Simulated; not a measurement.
# Run report: SnSi$_{30}$C$_{32}$ (charge −1), geometry relaxation (part 1 of 2)

System: SnSi$_{30}$C$_{32}$ (defect cell, 63 atoms in the cell, total charge −1).
Method: DFT, PBEsol, PAW, plane waves.

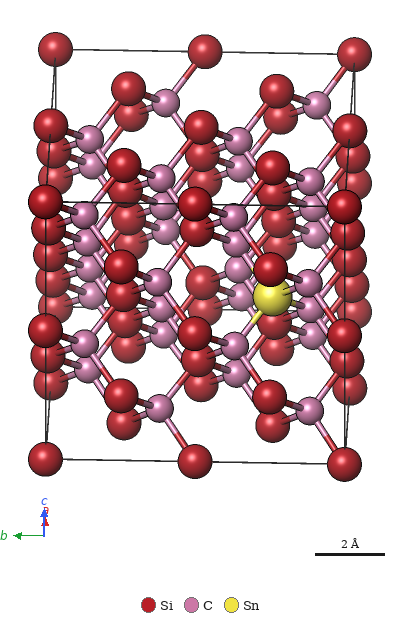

*The structure as given in the input (ball-and-stick view of the cell of the calculation, seen at an oblique angle). An atom can appear more than once, as a periodic image.*

**Key numbers**

- outcome: converged
- electrons treated: 263
- free energy: −32484.3965 eV
- Fermi energy: 10.149 eV
- net moment of the cell: 3.00 μB
- largest force (length of the vector) at the end: 0.011 eV/Å
- hardware: 1 × NVIDIA H100 80GB HBM3, 4 threads of AMD EPYC, 45 GiB of memory available, shared host
- wall time: 19 s (CPU time 30 s)
- peak memory: 1.4 GiB

**Notes**

The cell is charged and computed with a neutralising background, so its energy and pressure depend on the cell and aren't those of a real crystal. The k-point mesh is coarse for a cell of this size, so the results may not be converged.

**Input file**
```yaml
crystal:
  lattice:
    - [8.713706, 0.000000, 0.000000]
    - [0.000000, 8.713706, 0.000000]
    - [0.000000, 0.000000, 8.713706]
  atoms:
    - { symbol: Si, position: [0.999443, 0.000750, 0.999514] }
    - { symbol: Si, position: [0.001900, 0.000861, 0.497878] }
    - { symbol: Si, position: [0.999692, 0.500526, 0.000559] }
    - { symbol: Si, position: [0.997184, 0.501368, 0.498858] }
    - { symbol: Si, position: [0.499345, 0.999614, 0.999478] }
    - { symbol: Si, position: [0.500783, 0.000701, 0.497606] }
    - { symbol: Si, position: [0.499904, 0.496767, 0.002729] }
    - { symbol: Si, position: [0.248746, 0.249052, 0.998436] }
    - { symbol: Si, position: [0.249838, 0.746546, 0.997733] }
    - { symbol: Si, position: [0.246248, 0.748356, 0.498092] }
    - { symbol: Si, position: [0.752494, 0.252355, 0.998344] }
    - { symbol: Si, position: [0.747940, 0.245964, 0.498770] }
    - { symbol: Si, position: [0.751384, 0.748073, 0.998728] }
    - { symbol: Si, position: [0.750668, 0.747855, 0.496676] }
    - { symbol: Si, position: [0.252871, 0.001164, 0.251166] }
    - { symbol: Si, position: [0.251616, 0.998594, 0.748572] }
    - { symbol: Si, position: [0.246340, 0.497619, 0.249849] }
    - { symbol: Si, position: [0.248775, 0.502886, 0.753635] }
    - { symbol: Si, position: [0.746653, 0.000991, 0.252569] }
    - { symbol: Si, position: [0.752626, 0.997773, 0.751141] }
    - { symbol: Si, position: [0.751714, 0.500040, 0.249830] }
    - { symbol: Si, position: [0.750536, 0.501477, 0.748558] }
    - { symbol: Si, position: [0.002093, 0.251199, 0.254312] }
    - { symbol: Si, position: [0.996839, 0.247697, 0.752739] }
    - { symbol: Si, position: [0.001587, 0.747714, 0.249731] }
    - { symbol: Si, position: [0.002095, 0.747426, 0.750306] }
    - { symbol: Si, position: [0.500540, 0.251884, 0.249461] }
    - { symbol: Si, position: [0.502287, 0.252820, 0.749450] }
    - { symbol: Si, position: [0.495820, 0.751009, 0.248704] }
    - { symbol: Si, position: [0.500832, 0.750198, 0.752349] }
    - { symbol: C, position: [0.128799, 0.121167, 0.127884] }
    - { symbol: C, position: [0.126114, 0.125495, 0.625292], spin: 0.125 }
    - { symbol: C, position: [0.128412, 0.623503, 0.128184] }
    - { symbol: C, position: [0.122033, 0.629367, 0.622034] }
    - { symbol: C, position: [0.625586, 0.127688, 0.126733] }
    - { symbol: C, position: [0.623893, 0.125675, 0.623977] }
    - { symbol: C, position: [0.621434, 0.626354, 0.124459] }
    - { symbol: C, position: [0.622624, 0.626734, 0.622100], spin: 0.125 }
    - { symbol: C, position: [0.377065, 0.374245, 0.121744] }
    - { symbol: C, position: [0.375071, 0.374230, 0.628430], spin: 0.125 }
    - { symbol: C, position: [0.378400, 0.870522, 0.128142] }
    - { symbol: C, position: [0.373242, 0.873070, 0.624066] }
    - { symbol: C, position: [0.875173, 0.373625, 0.123963] }
    - { symbol: C, position: [0.877038, 0.378494, 0.622618] }
    - { symbol: C, position: [0.874388, 0.873902, 0.120578] }
    - { symbol: C, position: [0.870997, 0.873030, 0.628580] }
    - { symbol: C, position: [0.377699, 0.126314, 0.377370], spin: 0.125 }
    - { symbol: C, position: [0.372385, 0.126944, 0.874648] }
    - { symbol: C, position: [0.371769, 0.624130, 0.374142], spin: 0.125 }
    - { symbol: C, position: [0.373333, 0.626065, 0.876208] }
    - { symbol: C, position: [0.871828, 0.128604, 0.373908] }
    - { symbol: C, position: [0.874777, 0.122509, 0.873826] }
    - { symbol: C, position: [0.874924, 0.627963, 0.376412] }
    - { symbol: C, position: [0.871700, 0.627607, 0.874604] }
    - { symbol: C, position: [0.122994, 0.372081, 0.378888], spin: 0.125 }
    - { symbol: C, position: [0.122205, 0.375107, 0.878806] }
    - { symbol: C, position: [0.124740, 0.873934, 0.376737] }
    - { symbol: C, position: [0.123532, 0.874772, 0.876841] }
    - { symbol: C, position: [0.624490, 0.375331, 0.380504], spin: 0.125 }
    - { symbol: C, position: [0.626750, 0.376185, 0.876080] }
    - { symbol: C, position: [0.625338, 0.873802, 0.373773] }
    - { symbol: C, position: [0.627298, 0.873827, 0.872876] }
    - { symbol: Sn, position: [0.245345, 0.249535, 0.501116], spin: 0.125 }
  symmetry: { detect: false }
kpoints:
  mp_grid: { grid: [1, 1, 1], shift: [0.25, 0.25, 0.25] }
hamiltonian:
  xc: pbesol
total_charge: -1
magnetization:
  spin_polarized: true
scf:
  occupations: { method: fermi_dirac, width: 0.01 }
relax:
  f_tol: 0.03
  max_steps: 80
  escape_saddle: false
  adjacent_minimum: "off"
output:
  forces: true
  eigenvalues: true
  populations: true
  charged_corrections: { epsilon: 9.7 }
  write_density: true
  write_potential: true
  elf: true
  volumetric_format: npy
```

Launched with:
```bash
dft run in.yaml --threads 4 --pin off --max-ram 42750MiB --runs-dir r --events-out ev --progress --plain --backend cuda --devices 0, --max-vram 37GiB
```

**What the program printed**
```
Pseudopotentials: kind: paw
Functional definition: PBEsol
  exchange = pbesol_x
  correlation = pbesol_c
Crystal: 63 atoms, lattice volume = 661.620 Å³
Basis set: ecut = 420 eV, 13037 PW (Γ), exchange–correlation on 120×120×120 points (8 copies of the dense FFT grid, shifted against one another)
Bands: 195, of which v1, the nominal top of the filled ones, is band 132 counted from 1 (131 counted from 0)
Symmetry: 1 space group operations
k-points: 1
Non-local potential: Si, projectors of the file, l = 0: 2, l = 1: 2, l = 2: 2
Non-local potential: C, projectors of the file, l = 0: 2, l = 1: 2, l = 2: 1
Non-local potential: Sn, projectors of the file, l = 0: 2, l = 1: 2, l = 2: 2, l = 3: 2
PAW form: soft (Blöchl's): semilocal exchange-correlation on the pseudo side does not see the compensation charge
PAW frozen core: Si, regenerated for the run's functional, and the local potential with it (the file was generated under x = pbe(κ = 0.804, μ = 0.2195149727645171), c = pbe(β = 0.06672455060314922))
PAW frozen core: C, regenerated for the run's functional, and the local potential with it (the file was generated under x = pbe(κ = 0.804, μ = 0.2195149727645171), c = pbe(β = 0.06672455060314922))
PAW frozen core: Sn, regenerated for the run's functional, and the local potential with it (the file was generated under x = pbe(κ = 0.804, μ = 0.2195149727645171), c = pbe(β = 0.06672455060314922))
PAW one-centre angular grid: Si, 110 points (default); XC on 64 Gauss nodes
PAW one-centre angular grid: C, 110 points (default); XC on 64 Gauss nodes
PAW one-centre angular grid: Sn, 590 points (default); XC on 64 Gauss nodes
Initial density: superposition of atomic densities (chi_scale 0.1, normalization cell)
Starting moments: Σ|m| = 1 μB on 8 of 63 sites
Initial wavefunctions: pseudopotential atomic-orbital guess
Functional: x = pbesol(κ = 0.804, μ = 0.12345679012345678), c = pbesol(β = 0.046)
SCF iter   1: F=—  HF=-32531.301912 eV  |F-HF|=—  |Δ(HF+E_count)|=         —  Δρ=7.22e-2 (↑7.21e-2 ↓7.22e-2)  dr2=1.68e2  dr2_m=1.49e-1  M=1.163 μB ∫|m|=1.236 μB  β_m=0.30  ethr=3.10e-3  ⟨swp⟩=6.0  Hψ=1768  notcnv=0  defer=90
preconditioner: auto → Resta (q_TF=auto, 2.339 Å⁻¹)  ε∞=4.2  [insulator: Δε(μ)=0.041 eV  Ē_g=13.066 eV  σ=0.010 eV  W_gap=0.77  n_scr=146 (ndim 8)  ℏωp=23.4 eV  f_vac=0.000  D(μ)=26.94/eV (n_scr^D=250)  ε∞_Penn≈4.2]
spin=Collinear: Resta preconditioning applied to the charge; magnetization (m = ρ↑ − ρ↓) channel mixes plain (no charge-response kernel on spin).
SCF iter   2: F=—  HF=-32496.038719 eV  |F-HF|=—  |Δ(HF+E_count)|=    3.53e1  Δρ=4.24e-2 (↑4.24e-2 ↓4.23e-2)  dr2=5.93e1  dr2_m=1.03e-1  M=1.000 μB ∫|m|=1.109 μB  β_m=0.30  ethr=3.10e-3  ⟨swp⟩=3.0  Hψ=726  notcnv=0  defer=112
SCF iter   3: F=—  HF=-32483.410625 eV  |F-HF|=—  |Δ(HF+E_count)|=    1.26e1  Δρ=2.17e-2 (↑2.08e-2 ↓2.17e-2)  dr2=1.68e1  dr2_m=2.30e-2  M=1.000 μB ∫|m|=1.089 μB  β_m=0.30  ethr=3.10e-3  ⟨swp⟩=4.0  Hψ=578  notcnv=0  defer=112
SCF iter   4: F=—  HF=-32481.202249 eV  |F-HF|=—  |Δ(HF+E_count)|=    2.21e0  Δρ=1.51e-2 (↑1.48e-2 ↓1.51e-2)  dr2=7.35e0  dr2_m=2.49e-2  M=1.000 μB ∫|m|=1.100 μB  β_m=0.30  ethr=3.10e-3  ⟨swp⟩=2.0  Hψ=456  notcnv=0  defer=114
SCF iter   5: F=—  HF=-32481.216810 eV  |F-HF|=—  |Δ(HF+E_count)|=   1.46e-2  Δρ=1.48e-2 (↑1.46e-2 ↓1.48e-2)  dr2=1.19e1  dr2_m=3.29e-2  M=1.000 μB ∫|m|=1.112 μB  β_m=0.30  ethr=2.79e-3  ⟨swp⟩=3.0  Hψ=480  notcnv=0  defer=114
SCF iter   6: F=—  HF=-32480.374765 eV  |F-HF|=—  |Δ(HF+E_count)|=   8.42e-1  Δρ=1.18e-2 (↑1.18e-2 ↓1.14e-2)  dr2=7.67e0  dr2_m=2.02e-2  M=1.000 μB ∫|m|=1.152 μB  β_m=0.30  ethr=2.79e-3  ⟨swp⟩=2.0  Hψ=452  notcnv=0  defer=118
SCF iter   7: F=—  HF=-32480.057792 eV  |F-HF|=—  |Δ(HF+E_count)|=   3.17e-1  Δρ=5.84e-3 (↑5.84e-3 ↓5.75e-3)  dr2=1.88e0  dr2_m=1.08e-2  M=1.004 μB ∫|m|=1.121 μB  β_m=0.30  ethr=2.79e-3  ⟨swp⟩=2.0  Hψ=277  notcnv=0  defer=118
SCF iter   8: F=—  HF=-32480.049440 eV  |F-HF|=—  |Δ(HF+E_count)|=   8.35e-3  Δρ=5.68e-3 (↑5.68e-3 ↓5.57e-3)  dr2=1.84e0  dr2_m=6.48e-3  M=1.009 μB ∫|m|=1.134 μB  β_m=0.30  ethr=7.16e-4  ⟨swp⟩=1.0  Hψ=272  notcnv=0  defer=118
SCF iter   9: F=—  HF=-32479.976649 eV  |F-HF|=—  |Δ(HF+E_count)|=   7.28e-2  Δρ=4.27e-3 (↑4.27e-3 ↓3.84e-3)  dr2=2.24e-1  dr2_m=7.84e-2  M=1.924 μB ∫|m|=1.961 μB  β_m=0.30  ethr=7.00e-4  ⟨swp⟩=1.0  Hψ=272  notcnv=0  defer=118
SCF iter  10: F=—  HF=-32480.122186 eV  |F-HF|=—  |Δ(HF+E_count)|=   1.46e-1  Δρ=7.80e-3 (↑6.91e-3 ↓7.80e-3)  dr2=4.42e-1  dr2_m=2.82e-1  M=2.996 μB ∫|m|=3.025 μB  β_m=0.30  ethr=8.51e-5  ⟨swp⟩=3.5  Hψ=471  notcnv=0  defer=115
SCF iter  11: F=—  HF=-32480.236056 eV  |F-HF|=—  |Δ(HF+E_count)|=   1.14e-1  Δρ=5.96e-3 (↑5.44e-3 ↓5.96e-3)  dr2=2.63e-1  dr2_m=1.69e-1  M=3.000 μB ∫|m|=3.047 μB  β_m=0.30  ethr=8.51e-5  ⟨swp⟩=2.5  Hψ=387  notcnv=0  defer=115
SCF iter  12: F=—  HF=-32480.287031 eV  |F-HF|=—  |Δ(HF+E_count)|=   5.10e-2  Δρ=4.31e-3 (↑4.17e-3 ↓4.31e-3)  dr2=7.64e-2  dr2_m=1.00e-1  M=3.000 μB ∫|m|=3.067 μB  β_m=0.30  ethr=8.51e-5  ⟨swp⟩=2.5  Hψ=383  notcnv=0  defer=115
SCF iter  13: F=—  HF=-32480.325461 eV  |F-HF|=—  |Δ(HF+E_count)|=   3.84e-2  Δρ=3.27e-3 (↑3.27e-3 ↓3.15e-3)  dr2=1.38e-2  dr2_m=6.11e-2  M=3.000 μB ∫|m|=3.087 μB  β_m=0.30  ethr=2.90e-5  ⟨swp⟩=3.0  Hψ=508  notcnv=0  defer=115
SCF iter  14: F=—  HF=-32480.356899 eV  |F-HF|=—  |Δ(HF+E_count)|=   3.14e-2  Δρ=2.48e-3 (↑2.45e-3 ↓2.48e-3)  dr2=2.45e-3  dr2_m=3.66e-2  M=3.000 μB ∫|m|=3.103 μB  β_m=0.30  ethr=5.25e-6  ⟨swp⟩=2.5  Hψ=639  notcnv=0  defer=115
Mixer restart at iter 14: flushing history
spin-set hold released at iteration 14 (site moments contracting): the magnetisation degrees of freedom join the quasi-Newton model from the next iteration; the mixer history was flushed
SCF iter  15: F=—  HF=-32480.376271 eV  |F-HF|=—  |Δ(HF+E_count)|=   1.94e-2  Δρ=1.91e-3 (↑1.89e-3 ↓1.91e-3)  dr2=7.97e-4  dr2_m=2.17e-2  M=3.000 μB ∫|m|=3.118 μB  β_m=0.65  ethr=9.32e-7  ⟨swp⟩=3.0  Hψ=523  notcnv=0  defer=115
SCF iter  16: F=—  HF=-32480.405227 eV  |F-HF|=—  |Δ(HF+E_count)|=   2.90e-2  Δρ=2.41e-4 (↑2.24e-4 ↓2.41e-4)  dr2=8.17e-4  dr2_m=2.20e-4  M=3.000 μB ∫|m|=3.167 μB  β_m=0.64  ethr=3.03e-7  ⟨swp⟩=4.5  Hψ=782  notcnv=0  defer=115
SCF iter  17: F=—  HF=-32480.405326 eV  |F-HF|=—  |Δ(HF+E_count)|=   9.97e-5  Δρ=9.06e-5 (↑9.06e-5 ↓7.66e-5)  dr2=7.53e-5  dr2_m=2.91e-5  M=3.000 μB ∫|m|=3.172 μB  β_m=0.82  ethr=3.03e-7  ⟨swp⟩=2.5  Hψ=662  notcnv=0  defer=115
SCF iter  18: F=—  HF=-32480.405359 eV  |F-HF|=—  |Δ(HF+E_count)|=   3.29e-5  Δρ=2.36e-5 (↑1.34e-5 ↓2.36e-5)  dr2=1.16e-5  dr2_m=1.22e-6  M=3.000 μB ∫|m|=3.172 μB  β_m=0.82  ethr=8.56e-9  ⟨swp⟩=24.5  Hψ=5307  notcnv=0
SCF iter  19: F=-32480.405359 eV  HF=-32480.405359 eV  |F-HF|=7.89e-7  |Δ(HF+E_count)|=   2.54e-7  Δρ=7.17e-6 (↑7.17e-6 ↓6.15e-6)  dr2=1.28e-6  dr2_m=5.13e-8  M=3.000 μB ∫|m|=3.172 μB  ethr=4.41e-9  ⟨swp⟩=13.5  Hψ=3192  notcnv=0
SCF 1 converged in 19 iterations: F = -32480.405359 eV  dr2 = 1.28e-6
relax step   1: F+E_penalty+E_count = -32480.40535864 eV  Δ(F+E_penalty+E_count) = +0.000e0 eV  max|allowed force component| = 4.945e0 eV/Å  Δτ_max = 0.0000 Å  (19 SCF iters, dr2 threshold 2.25e-5 eV, accepted)
Initial density: handed on by an earlier stage of this run
Starting moments: Σ|m| = 1 μB on 8 of 63 sites; this step starts from the density that it was given
Initial wavefunctions: those handed on with the density
preconditioner: auto → Resta (q_TF=auto, 2.339 Å⁻¹)  ε∞=4.6  [insulator: Δε(μ)=0.667 eV  Ē_g=12.314 eV  σ=0.010 eV  W_gap=1.00  n_scr=146 (ndim 8)  ℏωp=23.4 eV  f_vac=0.000  D(μ)=0.00/eV (n_scr^D=0)  ε∞_Penn≈4.6]
spin=Collinear: Resta preconditioning applied to the charge; magnetization (m = ρ↑ − ρ↓) channel mixes plain (no charge-response kernel on spin).
relax step   2: F+E_penalty+E_count = -32483.86091154 eV  Δ(F+E_penalty+E_count) = -3.456e0 eV  max|allowed force component| = 1.164e0 eV/Å  Δτ_max = 0.1759 Å  (6 SCF iters, dr2 threshold 1.00e-4 eV, accepted)
preconditioner: auto → Resta (q_TF=auto, 2.339 Å⁻¹)  ε∞=4.6  [insulator: Δε(μ)=0.640 eV  Ē_g=12.346 eV  σ=0.010 eV  W_gap=1.00  n_scr=146 (ndim 8)  ℏωp=23.4 eV  f_vac=0.000  D(μ)=0.00/eV (n_scr^D=0)  ε∞_Penn≈4.6]
spin=Collinear: Resta preconditioning applied to the charge; magnetization (m = ρ↑ − ρ↓) channel mixes plain (no charge-response kernel on spin).
SCF iter   6: F=-32484.383702 eV  HF=-32484.383703 eV  |F-HF|=1.33e-6  |Δ(HF+E_count)|=   6.10e-6  Δρ=1.71e-5 (↑1.45e-5 ↓1.71e-5)  dr2=4.77e-6  dr2_m=6.92e-7  M=3.000 μB ∫|m|=3.176 μB  ethr=2.02e-8  ⟨swp⟩=20.0  Hψ=4172  notcnv=0
SCF 3 converged in 6 iterations: F = -32484.383702 eV  dr2 = 4.77e-6
  greatest PAW one-centre occupation: 0.992 electrons in one spin orbital (limit 2), on the Sn atom at site 62 (counted from 0), in its partial waves of l = 2
relax step   3: F+E_penalty+E_count = -32484.38370208 eV  Δ(F+E_penalty+E_count) = -5.228e-1 eV  max|allowed force component| = 2.179e-1 eV/Å  Δτ_max = 0.1027 Å  (6 SCF iters, dr2 threshold 8.46e-5 eV, accepted)
SCF iter   1: F=—  HF=-32484.400290 eV  |F-HF|=—  |Δ(HF+E_count)|=         —  Δρ=1.30e-3 (↑1.06e-3 ↓1.30e-3)  dr2=3.23e-2  dr2_m=2.38e-3  M=3.000 μB ∫|m|=3.177 μB  β_m=0.30  ethr=1.72e-4  ⟨swp⟩=3.0  Hψ=683  notcnv=0  defer=115
preconditioner: auto → Resta (q_TF=auto, 2.339 Å⁻¹)  ε∞=4.6  [insulator: Δε(μ)=0.527 eV  Ē_g=12.341 eV  σ=0.010 eV  W_gap=1.00  n_scr=146 (ndim 8)  ℏωp=23.4 eV  f_vac=0.000  D(μ)=0.00/eV (n_scr^D=0)  ε∞_Penn≈4.6]
spin=Collinear: Resta preconditioning applied to the charge; magnetization (m = ρ↑ − ρ↓) channel mixes plain (no charge-response kernel on spin).
SCF iter   2: F=—  HF=-32484.396215 eV  |F-HF|=—  |Δ(HF+E_count)|=   4.08e-3  Δρ=8.83e-4 (↑7.24e-4 ↓8.83e-4)  dr2=1.33e-2  dr2_m=1.25e-3  M=3.000 μB ∫|m|=3.176 μB  β_m=0.59  ethr=1.23e-5  ⟨swp⟩=2.0  Hψ=457  notcnv=0  defer=115
SCF iter   3: F=—  HF=-32484.393295 eV  |F-HF|=—  |Δ(HF+E_count)|=   2.92e-3  Δρ=1.43e-4 (↑1.00e-4 ↓1.43e-4)  dr2=1.80e-4  dr2_m=3.86e-5  M=3.000 μB ∫|m|=3.175 μB  β_m=0.66  ethr=5.07e-6  ⟨swp⟩=2.5  Hψ=494  notcnv=0  defer=115
SCF iter   4: F=—  HF=-32484.393372 eV  |F-HF|=—  |Δ(HF+E_count)|=   7.78e-5  Δρ=4.85e-5 (↑3.11e-5 ↓4.85e-5)  dr2=2.62e-5  dr2_m=4.19e-6  M=3.000 μB ∫|m|=3.175 μB  β_m=0.77  ethr=6.85e-8  ⟨swp⟩=2.0  Hψ=516  notcnv=0  defer=115
iter 5 did not close the SCF: its close was put off for a magnetic moment that had not settled (scf_convergence_deferred on its scf_iter line)
SCF iter   5: F=-32484.393377 eV  HF=-32484.393378 eV  |F-HF|=1.06e-6  |Δ(HF+E_count)|=   5.35e-6  Δρ=8.91e-6 (↑7.98e-6 ↓8.91e-6)  dr2=1.91e-6  dr2_m=1.26e-7  M=3.000 μB ∫|m|=3.175 μB  β_m=0.76  ethr=1.13e-9  ⟨swp⟩=18.5  Hψ=3847  notcnv=0
SCF iter   6: F=-32484.393378 eV  HF=-32484.393378 eV  |F-HF|=7.35e-8  |Δ(HF+E_count)|=   8.84e-8  Δρ=3.18e-6 (↑3.18e-6 ↓3.12e-6)  dr2=2.10e-7  dr2_m=1.97e-8  M=3.000 μB ∫|m|=3.175 μB  ethr=7.26e-10  ⟨swp⟩=7.0  Hψ=2437  notcnv=0
SCF 4 converged in 6 iterations: F = -32484.393378 eV  dr2 = 2.10e-7
relax step   4: F+E_penalty+E_count = -32484.39337767 eV  Δ(F+E_penalty+E_count) = -9.676e-3 eV  max|allowed force component| = 9.279e-2 eV/Å  Δτ_max = 0.0340 Å  (6 SCF iters, dr2 threshold 2.97e-6 eV, accepted)
SCF iter   1: F=—  HF=-32484.397807 eV  |F-HF|=—  |Δ(HF+E_count)|=         —  Δρ=2.93e-4 (↑2.72e-4 ↓2.93e-4)  dr2=2.36e-3  dr2_m=6.47e-5  M=3.000 μB ∫|m|=3.175 μB  β_m=0.30  ethr=1.10e-5  ⟨swp⟩=3.0  Hψ=725  notcnv=0  defer=115
preconditioner: auto → Resta (q_TF=auto, 2.339 Å⁻¹)  ε∞=4.6  [insulator: Δε(μ)=0.547 eV  Ē_g=12.340 eV  σ=0.010 eV  W_gap=1.00  n_scr=146 (ndim 8)  ℏωp=23.4 eV  f_vac=0.000  D(μ)=0.00/eV (n_scr^D=0)  ε∞_Penn≈4.6]
spin=Collinear: Resta preconditioning applied to the charge; magnetization (m = ρ↑ − ρ↓) channel mixes plain (no charge-response kernel on spin).
SCF iter   2: F=—  HF=-32484.397482 eV  |F-HF|=—  |Δ(HF+E_count)|=   3.25e-4  Δρ=1.97e-4 (↑1.84e-4 ↓1.97e-4)  dr2=9.62e-4  dr2_m=3.46e-5  M=3.000 μB ∫|m|=3.175 μB  β_m=0.57  ethr=8.99e-7  ⟨swp⟩=1.0  Hψ=450  notcnv=0  defer=115
SCF iter   3: F=—  HF=-32484.396310 eV  |F-HF|=—  |Δ(HF+E_count)|=   1.17e-3  Δρ=4.27e-5 (↑3.55e-5 ↓4.27e-5)  dr2=2.63e-5  dr2_m=1.91e-6  M=3.000 μB ∫|m|=3.175 μB  β_m=0.63  ethr=3.66e-7  ⟨swp⟩=2.0  Hψ=465  notcnv=0  defer=115
SCF iter   4: F=—  HF=-32484.396530 eV  |F-HF|=—  |Δ(HF+E_count)|=   2.20e-4  Δρ=1.27e-5 (↑1.04e-5 ↓1.27e-5)  dr2=2.61e-6  dr2_m=1.81e-7  M=3.000 μB ∫|m|=3.175 μB  β_m=0.77  ethr=1.00e-8  ⟨swp⟩=2.0  Hψ=480  notcnv=0  defer=115
SCF iter   5: F=—  HF=-32484.396530 eV  |F-HF|=—  |Δ(HF+E_count)|=   5.26e-8  Δρ=3.25e-6 (↑2.40e-6 ↓3.25e-6)  dr2=3.09e-7  dr2_m=7.92e-9  M=3.000 μB ∫|m|=3.175 μB  β_m=0.73  ethr=9.91e-10  ⟨swp⟩=2.0  Hψ=514  notcnv=0  defer=115
SCF iter   6: F=-32484.396530 eV  HF=-32484.396530 eV  |F-HF|=4.93e-9  |Δ(HF+E_count)|=   3.37e-8  Δρ=1.08e-6 (↑1.08e-6 ↓9.05e-7)  dr2=2.08e-8  dr2_m=9.04e-10  M=3.000 μB ∫|m|=3.175 μB  ethr=3.80e-11  ⟨swp⟩=17.0  Hψ=3342  notcnv=0
SCF 5 converged in 6 iterations: F = -32484.396530 eV  dr2 = 2.08e-8
relax step   5: F+E_penalty+E_count = -32484.39652969 eV  Δ(F+E_penalty+E_count) = -3.152e-3 eV  max|allowed force component| = 8.992e-3 eV/Å  Δτ_max = 0.0051 Å  (6 SCF iters, accepted)
```

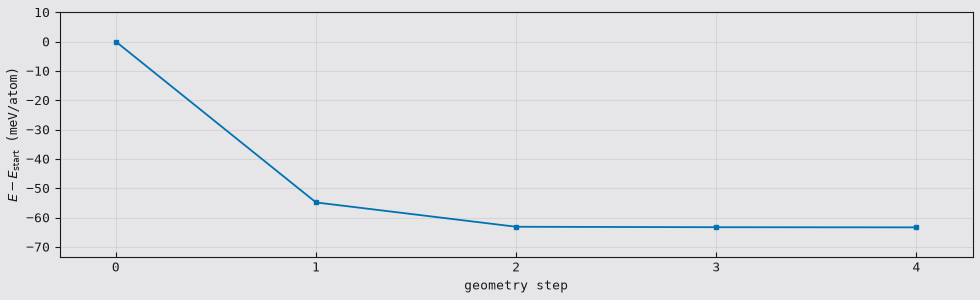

*Progress of the relaxation, step by step (the first geometry is step 0 here and step 1 in the log).*
